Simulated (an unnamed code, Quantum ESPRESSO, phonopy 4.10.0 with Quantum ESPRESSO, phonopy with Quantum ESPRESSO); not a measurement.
**NaAl (Pm-3m): converging finite-displacement phonons**

Aim: how the phonons of NaAl (Pm-3m) from displaced cells move with one setting.

Method: DFT PBE, scalar-relativistic, plane waves, SSSP efficiency pseudopotentials (first level), in Quantum ESPRESSO 7.5.

The structure was built from a prototype and need not be the compound's stable phase.

**1. The starting structure**

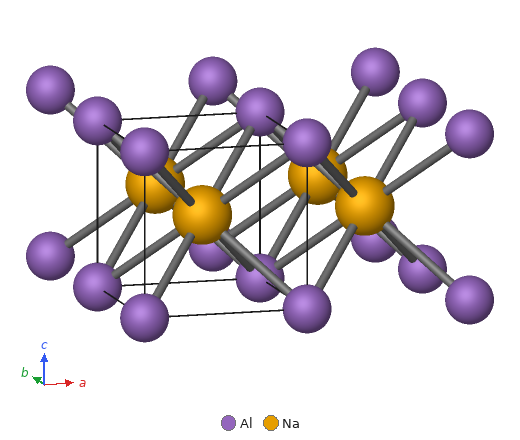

Start, viewed slightly off an axis; aluminium purple, sodium orange. 2×2×1 cells are drawn. Some periodic images of atoms are drawn too.

**2. A first look**

A cheap run with smearing and empty bands tells whether the crystal has a gap, which sets the smearing width and the k meshes later on.

This step: DFT PBE, scalar-relativistic, plane waves, PAW; PAW set soft_1 (unnamed code).

input.yaml reads:

```yaml
crystal:
  lattice:
    - [3.70418324, 0.0, 0.0]
    - [0.0, 3.70418324, 0.0]
    - [0.0, 0.0, 3.70418324]
  atoms:
    - { symbol: Al, position: [0.0, 0.0, 0.0] }
    - { symbol: Na, position: [0.5, 0.5, 0.5] }
kpoints:
  mp_grid: { grid: [6, 6, 6] }
hamiltonian:
  xc: pbe
  pseudopotentials: { kind: paw, paw: { folder: soft_1 } }
scf:
  occupations: { method: gaussian, width: 0.1 }
output:
  forces: true
  stress: true
  eigenvalues: true
```

Run with:

```bash
dft run input.yaml --threads 4 --pin off --max-ram 9216MiB --backend cpu --events-out ev --progress --plain --runs-dir out
```

Numbers of over 12 decimals in the logs are rounded to 6 here.

The log of the run:

```text
Engine: dft, aarch64-unknown-linux-gnu
Pseudopotentials: kind: paw
Pseudopotential: Al, paw, valence charge 3, recommended cutoff 420 eV (normal), soft_1/Al.paw
Pseudopotential: Na, paw, valence charge 9, recommended cutoff 420 eV (normal), soft_1/Na.paw
Functional definition: PBE
  parameter kappa = 0.804
  parameter beta = 0.066725
  exchange = pbe_x(kappa = kappa, mu = beta*pi^2/3)
  correlation = pbe_c(beta = beta)
Crystal: 2 atoms, lattice volume = 50.825 Å³
Basis set: ecut = 420 eV, 1021 PW (Γ), exchange–correlation on 50×50×50 points (8 copies of the dense FFT grid, shifted against one another)
Bands: 10, of which v1, the nominal top of the filled ones, is band 6 counted from 1 (5 counted from 0)
Symmetry: 48 space group operations
Space group: Pm-3m (ITA 221), of the structure as read, at distance tolerance 3.7e-5 Å
k-points: 20 of 216
Non-local potential: Al, projectors of the file, l = 0: 2, l = 1: 2, l = 2: 1
[...]
E_smearing   = -0.008045  (= −TS)
  E_closure    = -0.000000  (closes the sum)
  Σ components = -2023.233627   (vs F -2023.233627, Δ=0.00e0)
--- Forces (eV/Å), atoms counted from 1 ---
  atom   1  Al    -0.00000000     0.00000000     0.00000000
  atom   2  Na     0.00000000    -0.00000000     0.00000000
  max |Σ_I F_I| component: 6.50e-29 eV/Å
--- Stress (GPa, compression-positive) ---
       -1.638810       0.000000       0.000000
        0.000000      -1.638810       0.000000
        0.000000      -0.000000      -1.638810
  P = ⅓ Tr σ = -1.6388 GPa (-16.388 kbar)
--- Band table (eV; the first three rows and the last of 20) ---
  k-point 0: bands = ["-48.5340", "-20.4530", "-20.4530", "-20.4530", "-3.2105", "6.7228", "6.7228", "6.7228", "7.9922", "7.9922"]
  k-point 1: bands = ["-48.5338", "-20.4593", "-20.4524", "-20.4524", "-2.9316", "4.4277", "6.9233", "6.9233", "8.2745", "9.3937"]
  k-point 2: bands = ["-48.5335", "-20.4717", "-20.4513", "-20.4513", "-2.1544", "2.0416", "7.4402", "7.4402", "9.0811", "10.3599"]
  k-point 19: bands = ["-48.5318", "-20.4711", "-20.4711", "-20.4711", "2.0655", "3.7145", "3.7145", "3.7145", "6.6192", "6.6192"]
[key lines of the parts left out:]
SCF converged after 6 iterations
Free energy (F): -2023.233627 eV
Fermi energy:    3.316077 eV
```

The job ended after 0.29 s (4 threads of Arm Neoverse V2, shared host; peak memory 0.26 GiB).

Numbers from this step:

```yaml
pressure: -1.639 GPa
volume_per_atom: 25.41 Å³
gap_on_the_k_mesh: 0 eV
```

No gap opens on this mesh, so smearing is kept; the start stands at -1.6 GPa.

**3. Relaxing the cell, Quantum ESPRESSO PBE**

A level has its own equilibrium cell, which is sought here. Plane waves with SSSP efficiency potentials: the basis doesn't move with the atoms and converges with the cutoff.

This step: DFT PBE, scalar-relativistic, plane waves, SSSP efficiency pseudopotentials (Quantum ESPRESSO 7.5).

relax.py reads:

```python
import os
import numpy as np
from ase.io import read, write
from ase.calculators.espresso import Espresso, EspressoProfile
from ase.constraints import FixSymmetry
from ase.optimize import BFGS
from ase.filters import FrechetCellFilter

def calculator(label):
    return Espresso(profile=EspressoProfile(command='mpirun -n 4 pw.x -nk 4', pseudo_dir=os.path.abspath('pseudo')), directory=label,
                    pseudopotentials={'Al': 'Al.upf', 'Na': 'Na.upf'}, kpts=(12, 12, 12),
                    input_data=dict(ecutwfc=81.0, ecutrho=648.0, occupations='smearing', smearing='fd', degauss=0.00735, conv_thr=1e-10,
                                    mixing_beta=0.7, electron_maxstep=200, tprnfor=True, tstress=True, disk_io='none'))

atoms = read('POSCAR')
atoms.set_constraint(FixSymmetry(atoms, symprec=1e-3))
atoms.calc = calculator('relax')
opt = BFGS(FrechetCellFilter(atoms), trajectory='relax.traj')
if not opt.run(fmax=0.002, steps=80):
    raise RuntimeError('relaxation not converged')
print('cell', atoms.cell.cellpar().round(4), 'volume per atom', round(atoms.get_volume() / len(atoms), 4))
```

POSCAR reads:

```
Al Na
 1.0000000000000000
     3.7041832399999999    0.0000000000000000    0.0000000000000000
     0.0000000000000000    3.7041832399999999    0.0000000000000000
     0.0000000000000000    0.0000000000000000    3.7041832399999999
 Al  Na 
   1   1
Direct
  0.0000000000000000  0.0000000000000000  0.0000000000000000
  0.5000000000000000  0.5000000000000000  0.5000000000000000
```

Run with:

```bash
python relax.py
```

The log of the run:

```text
[clock times left out]
Step          Energy          fmax
BFGS:    0    -1834.029475        0.233210
BFGS:    1    -1834.031721        0.218257
BFGS:    2    -1834.046367        0.022554
BFGS:    3    -1834.046522        0.001847
cell [ 3.6174  3.6174  3.6174 90.     90.     90.    ] volume per atom 23.6682
```

Relaxation path:

```
step  energy less that of the first step (eV)  volume (Å³)
   1                                   0.0000        50.82
   2                                  -0.0022        50.57
   3                                  -0.0169        47.01
   4                                  -0.0170        47.34
```

```csv
"conventional cell, symmetrised",before,after,change
a (Å),3.704,3.617,-2.3 %
b (Å),3.704,3.617,-2.3 %
c (Å),3.704,3.617,-2.3 %
volume (Å³/atom),25.41,23.67,-6.9 %
```

The relaxed structure:

```xyz
2
Lattice="3.6174 0.0000 0.0000 0.0000 3.6174 0.0000 0.0000 0.0000 3.6174" Properties=species:S:1:pos:R:3 pbc="T T T"
Al    0.0000    0.0000    0.0000
Na    1.8087    1.8087    1.8087
```

Worked out from the results:

```
volume per atom : 23.67 Å³
```

The cutoff is raised for this step, since the stress converges more slowly than the forces and a low one would shrink the cell.

**4. Displaced cells, shift 0.02 Å**

At the zone centre all cells move alike, so single atoms of the unit cell are moved, by 0.02 Å along the few directions that symmetry leaves unlike.

forces.py reads:

```python
import os
import numpy as np
from ase.io import read, write
from ase.calculators.espresso import Espresso, EspressoProfile
from glob import glob

def calculator(label):
    return Espresso(profile=EspressoProfile(command='mpirun -n 4 pw.x -nk 4', pseudo_dir=os.path.abspath('pseudo')), directory=label,
                    pseudopotentials={'Al': 'Al.upf', 'Na': 'Na.upf'}, kpts=(12, 12, 12),
                    input_data=dict(ecutwfc=60.0, ecutrho=480.0, occupations='smearing', smearing='fd', degauss=0.00735, conv_thr=1e-10,
                                    mixing_beta=0.7, electron_maxstep=200, tprnfor=True, tstress=False, disk_io='none'))

forces = []
for name in sorted(glob('POSCAR-*')):
    atoms = read(name, format='vasp')
    atoms.calc = calculator(name.replace('POSCAR', 'disp'))
    forces.append(atoms.get_forces())
    print(name, 'energy', round(atoms.get_potential_energy(), 6), 'eV  largest force', round(float(abs(forces[-1]).max()), 5), 'eV/A', flush=True)
np.save('forces.npy', np.array(forces))
```

POSCAR reads:

```
Al Na
 1.0000000000000000
     3.6174168000000000    0.0000000000000000    0.0000000000000000
     0.0000000000000000    3.6174168000000000    0.0000000000000000
     0.0000000000000000    0.0000000000000000    3.6174168000000000
 Al  Na 
   1   1
Direct
  0.0000000000000000  0.0000000000000000  0.0000000000000000
  0.5000000000000000  0.5000000000000000  0.5000000000000000
```

displace.py reads:

```python
import phonopy
from phonopy.interface.calculator import read_crystal_structure, write_supercells_with_displacements

cell, info = read_crystal_structure('POSCAR', interface_mode='vasp')
ph = phonopy.Phonopy(cell, supercell_matrix=[1, 1, 1], primitive_matrix='P')
ph.generate_displacements(distance=0.02)
write_supercells_with_displacements('vasp', ph.supercell, ph.supercells_with_displacements)
ph.save('phonopy_disp.yaml')
print(len(ph.supercells_with_displacements), 'displaced supercells of', len(ph.supercell), 'atoms')
```

Run with:

```bash
python displace.py
python forces.py
```

The log of the run:

```text
POSCAR-001 energy -1834.043532 eV  largest force 0.04213 eV/A
POSCAR-002 energy -1834.043532 eV  largest force 0.04213 eV/A
```

The largest force component is 0.042 eV/Å. The forces are taken at 60 Ry, well under the cutoff of the relaxation, so they carry a larger basis error.

**5. Force constants by phonopy, shift 0.02 Å**

Forces over shifts give the constants, symmetry fills in the rest, and the drift of the forces is removed so that the acoustic modes vanish at Γ.

phonons.py reads:

```python
import numpy as np
import phonopy

ph = phonopy.load('phonopy_disp.yaml', produce_fc=False, is_nac=False)
f = np.load('forces.npy')
ph.forces = f - f.mean(axis=1, keepdims=True)
ph.produce_force_constants()
ph.symmetrize_force_constants()
ph.run_qpoints([[0, 0, 0]])
print('THz', np.round(ph.qpoints.frequencies[0], 3))
ph.set_irreps([0, 0, 0], degeneracy_tolerance=0.05)
ph.show_irreps()
```

Run with:

```bash
python phonons.py
```

The log of the run:

```text
THz [-0.    0.    0.    6.44  6.44  6.44]

-------------------------------
  Irreducible representations
-------------------------------
q-point: [0. 0. 0.]
Point group: m-3m
Point group at q-point: m-3m

Original rotation matrices:

     1         2         3         4         5         6
 --------  --------  --------  --------  --------  --------
  1  0  0  -1  0  0   0 -1  0   0  1  0  -1  0  0   1  0  0
  0  1  0   0 -1  0   1  0  0  -1  0  0   0 -1  0   0  1  0
  0  0  1   0  0 -1   0  0  1   0  0 -1   0  0  1   0  0 -1

     7         8         9        10        11        12
 --------  --------  --------  --------  --------  --------
  0  1  0   0 -1  0   1  0  0  -1  0  0   0 -1  0   0  1  0
 -1  0  0   1  0  0   0 -1  0   0  1  0  -1  0  0   1  0  0
  0  0  1   0  0 -1   0  0 -1   0  0  1   0  0 -1   0  0  1

    13        14        15        16        17        18
 --------  --------  --------  --------  --------  --------
 -1  0  0   1  0  0   0  1  0   0 -1  0   0  0  1   0  0 -1
  0  1  0   0 -1  0   1  0  0  -1  0  0   1  0  0  -1  0  0
  0  0 -1   0  0  1   0  0 -1   0  0  1   0  1  0   0 -1  0

    19        20        21        22        23        24
 --------  --------  --------  --------  --------  --------
  0  0  1   0  0 -1   0  0  1   0  0 -1   0  0  1   0  0 -1
  0 -1  0   0  1  0  -1  0  0   1  0  0   0  1  0   0 -1  0
  1  0  0  -1  0  0   0 -1  0   0  1  0  -1  0  0   1  0  0

    25        26        27        28        29        30
 --------  --------  --------  --------  --------  --------
  0  0 -1   0  0  1   0  0 -1   0  0  1   0  0 -1   0  0  1
  1  0  0  -1  0  0   0 -1  0   0  1  0  -1  0  0   1  0  0
  0 -1  0   0  1  0  -1  0  0   1  0  0   0  1  0   0 -1  0

    31        32        33        34        35        36
 --------  --------  --------  --------  --------  --------
  0  0 -1   0  0  1   0  1  0   0 -1  0   1  0  0  -1  0  0
[...]
37        38        39        40        41        42
 --------  --------  --------  --------  --------  --------
[...]
43        44        45        46        47        48
 --------  --------  --------  --------  --------  --------
[...]
Transformation matrix:

 1.000  0.000  0.000
 0.000  1.000  0.000
 0.000  0.000  1.000

Rotation matrices after transformation matrix:

     E         i        C4        S4       C4^2       sgh
 --------  --------  --------  --------  --------  --------
[...]
C4        S4       C4^2       sgh       C2        sgd
 --------  --------  --------  --------  --------  --------
[...]
C4^2       sgh       C2        sgd       C3        S6
 --------  --------  --------  --------  --------  --------
[...]
C2        sgd       C3        S6        C4        S4
 --------  --------  --------  --------  --------  --------
[...]
C3        S6        C2        sgd       C3        S6
 --------  --------  --------  --------  --------  --------
[...]
C4        S4        C3        S6        C4        S4
 --------  --------  --------  --------  --------  --------
[...]
0  1  0   0 -1  0   0  0  1   0  0 -1   0  0  1   0  0 -1
  1  0  0  -1  0  0   1  0  0  -1  0  0   0 -1  0   0  1  0

    C3        S6        C2        sgd       C3        S6
 --------  --------  --------  --------  --------  --------
  0 -1  0   0  1  0  -1  0  0   1  0  0   0 -1  0   0  1  0
  0  0  1   0  0 -1   0  0  1   0  0 -1   0  0 -1   0  0  1
 -1  0  0   1  0  0   0  1  0   0 -1  0   1  0  0  -1  0  0

    C2        sgd       C3        S6        C4        S4
 --------  --------  --------  --------  --------  --------
 -1  0  0   1  0  0   0  1  0   0 -1  0   1  0  0  -1  0  0
  0  0 -1   0  0  1   0  0 -1   0  0  1   0  0 -1   0  0  1
  0 -1  0   0  1  0  -1  0  0   1  0  0   0  1  0   0 -1  0

Character table:

  1 (   0.000): T1u
    ( 3,   0.0) ( 3, 180.0) ( 1,   0.0) ( 1, 180.0) ( 1, 180.0) ( 1,   0.0)
    ( 1,   0.0) ( 1, 180.0) ( 1, 180.0) ( 1,   0.0) ( 1, 180.0) ( 1,   0.0)
    ( 1, 180.0) ( 1,   0.0) ( 1, 180.0) ( 1,   0.0) ( 0,   0.0) ( 0,   0.0)
    ( 1, 180.0) ( 1,   0.0) ( 0,   0.0) ( 0,   0.0) ( 1,   0.0) ( 1, 180.0)
    ( 0,   0.0) ( 0,   0.0) ( 1, 180.0) ( 1,   0.0) ( 0,   0.0) ( 0,   0.0)
    ( 1,   0.0) ( 1, 180.0) ( 0,   0.0) ( 0,   0.0) ( 1,   0.0) ( 1, 180.0)
    ( 0,   0.0) ( 0,   0.0) ( 1, 180.0) ( 1,   0.0) ( 0,   0.0) ( 0,   0.0)
    ( 1, 180.0) ( 1,   0.0) ( 0,   0.0) ( 0,   0.0) ( 1,   0.0) ( 1, 180.0)

  4 (   6.440): T1u
    ( 3,   0.0) ( 3, 180.0) ( 1,   0.0) ( 1, 180.0) ( 1, 180.0) ( 1,   0.0)
    ( 1,   0.0) ( 1, 180.0) ( 1, 180.0) ( 1,   0.0) ( 1, 180.0) ( 1,   0.0)
    ( 1, 180.0) ( 1,   0.0) ( 1, 180.0) ( 1,   0.0) ( 0,   0.0) ( 0,   0.0)
    ( 1, 180.0) ( 1,   0.0) ( 0,   0.0) ( 0,   0.0) ( 1,   0.0) ( 1, 180.0)
    ( 0,   0.0) ( 0,   0.0) ( 1, 180.0) ( 1,   0.0) ( 0,   0.0) ( 0,   0.0)
    ( 1,   0.0) ( 1, 180.0) ( 0,   0.0) ( 0,   0.0) ( 1,   0.0) ( 1, 180.0)
    ( 0,   0.0) ( 0,   0.0) ( 1, 180.0) ( 1,   0.0) ( 0,   0.0) ( 0,   0.0)
    ( 1, 180.0) ( 1,   0.0) ( 0,   0.0) ( 0,   0.0) ( 1,   0.0) ( 1, 180.0)
```

Worked out from the results:

```
highest optical zone-centre mode (no LO-TO term) : 214.8 cm⁻¹
lowest optical zone-centre mode                  : 214.8 cm⁻¹
```

No LO-TO term; unit eigenvectors of the mass-weighted matrix. The modes at Γ (shares of kinetic energy by element, %):

```
mode  frequency (cm⁻¹)  symmetry  Al %  Na %
   1               0.0       T1u    54    46
   2               0.0       T1u    54    46
   3               0.0       T1u    54    46
   4             214.8       T1u    46    54
   5             214.8       T1u    46    54
   6             214.8       T1u    46    54
```

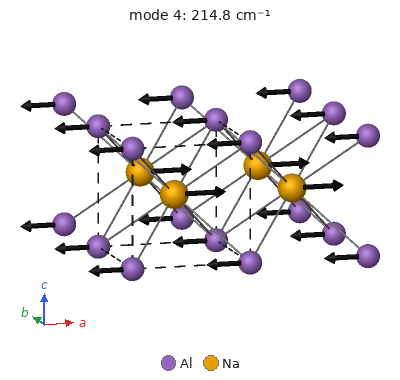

Displacement patterns of mode 4 at Γ; arrows are exaggerated. 2×2×1 cells are drawn. Some periodic images of atoms are drawn too.

The lowest optical mode at Γ lies at 215 cm⁻¹.

**6. Displaced cells, shift 0.001 Å**

A small shift can drown in the noise of the forces and a large one picks up anharmonic terms, so the shift is scanned.

forces.py is that of step 4.

POSCAR is that of step 4.

Changes to displace.py since step 4:

```diff
@@ -5,3 +5,3 @@
 ph = phonopy.Phonopy(cell, supercell_matrix=[1, 1, 1], primitive_matrix='P')
-ph.generate_displacements(distance=0.02)
+ph.generate_displacements(distance=0.001)
 write_supercells_with_displacements('vasp', ph.supercell, ph.supercells_with_displacements)
```

Run with:

```bash
python displace.py
python forces.py
```

The log of the run:

```text
POSCAR-001 energy -1834.043952 eV  largest force 0.00211 eV/A
POSCAR-002 energy -1834.043952 eV  largest force 0.00211 eV/A
```

The largest force component is 0.0021 eV/Å; forces this small want a tight SCF.

**7. From forces to phonons, shift 0.001 Å**

phonons.py is that of step 5.

Run with:

```bash
python phonons.py
```

The log of the run:

```text
THz [0.   0.   0.   6.44 6.44 6.44]

-------------------------------
  Irreducible representations
-------------------------------
q-point: [0. 0. 0.]
Point group: m-3m
Point group at q-point: m-3m

Original rotation matrices:

     1         2         3         4         5         6
 --------  --------  --------  --------  --------  --------
  1  0  0  -1  0  0   0 -1  0   0  1  0  -1  0  0   1  0  0
  0  1  0   0 -1  0   1  0  0  -1  0  0   0 -1  0   0  1  0
  0  0  1   0  0 -1   0  0  1   0  0 -1   0  0  1   0  0 -1

     7         8         9        10        11        12
 --------  --------  --------  --------  --------  --------
[...]
13        14        15        16        17        18
 --------  --------  --------  --------  --------  --------
[...]
37        38        39        40        41        42
[...]
43        44        45        46        47        48
[...]
Transformation matrix:

 1.000  0.000  0.000
 0.000  1.000  0.000
 0.000  0.000  1.000

Rotation matrices after transformation matrix:

[...]
C4        S4       C4^2       sgh       C2        sgd
[...]
C4^2       sgh       C2        sgd       C3        S6
[...]
C2        sgd       C3        S6        C4        S4
[...]
C3        S6        C2        sgd       C3        S6
[...]
C4        S4        C3        S6        C4        S4
[...]
C3        S6        C2        sgd       C3        S6
 --------  --------  --------  --------  --------  --------
[...]
C2        sgd       C3        S6        C4        S4
 --------  --------  --------  --------  --------  --------
[...]
0  0 -1   0  0  1   0  0 -1   0  0  1   0  0 -1   0  0  1
  0 -1  0   0  1  0  -1  0  0   1  0  0   0  1  0   0 -1  0

Character table:

  1 (   0.000): T1u
    ( 3,   0.0) ( 3, 180.0) ( 1,   0.0) ( 1, 180.0) ( 1, 180.0) ( 1,   0.0)
    ( 1,   0.0) ( 1, 180.0) ( 1, 180.0) ( 1,   0.0) ( 1, 180.0) ( 1,   0.0)
    ( 1, 180.0) ( 1,   0.0) ( 1, 180.0) ( 1,   0.0) ( 0,   0.0) ( 0,   0.0)
[...]
4 (   6.440): T1u
[...]
( 0,   0.0) ( 0,   0.0) ( 1, 180.0) ( 1,   0.0) ( 0,   0.0) ( 0,   0.0)
    ( 1, 180.0) ( 1,   0.0) ( 0,   0.0) ( 0,   0.0) ( 1,   0.0) ( 1, 180.0)
```

The highest optical mode goes from 214.8 cm⁻¹ in the first run to 214.8 cm⁻¹ in the same cell.

**8. The two compared: Quantum ESPRESSO PBE SSSP efficiency 60 (own cell), shift 0.02 A and Quantum ESPRESSO PBE SSSP efficiency 60, shift 0.001 A**

Modes are matched by rank at each shared wavevector, so modes of unlike symmetry can be paired where their order differs.

Numbers from this step:

- root-mean-square difference: 0.01 cm⁻¹
- largest difference: 0.01 cm⁻¹

Mode numbers are those of the first run; the acoustic modes at Γ are left out. Frequencies side by side, by row:

```csv
q (reciprocal lattice),mode,"Quantum ESPRESSO PBE SSSP efficiency 60 (own cell), shift 0.02 A (cm⁻¹)","Quantum ESPRESSO PBE SSSP efficiency 60, shift 0.001 A (cm⁻¹)"
0 0 0,4,214.8,214.8
0 0 0,5,214.8,214.8
0 0 0,6,214.8,214.8
```

The largest difference on the solved modes is 0.01 cm⁻¹, 0.0047 % of the first level's highest frequency.

**9. Displaced cells, shift 0.005 Å**

forces.py is that of step 6.

POSCAR is that of step 6.

Changes to displace.py since step 6:

```diff
@@ -5,3 +5,3 @@
 ph = phonopy.Phonopy(cell, supercell_matrix=[1, 1, 1], primitive_matrix='P')
-ph.generate_displacements(distance=0.001)
+ph.generate_displacements(distance=0.005)
 write_supercells_with_displacements('vasp', ph.supercell, ph.supercells_with_displacements)
```

Run with:

```bash
python displace.py
python forces.py
```

The log of the run:

```text
POSCAR-001 energy -1834.043927 eV  largest force 0.01053 eV/A
POSCAR-002 energy -1834.043927 eV  largest force 0.01053 eV/A
```

The largest force component is 0.011 eV/Å.

(Part 1 of 2 ends here.)

[Host names and launcher messages were left out of these logs when they were recorded.]

[Logs are printed without paths, hosts, clocks, repeated set-up lines and the standing remarks that a program may print on its own settings, such as how far it seeks lower states.]

[Hosts, paths, dates, database ids (printed as entryN), source tags and the programs' standing remarks are cut or masked in the printed files.]
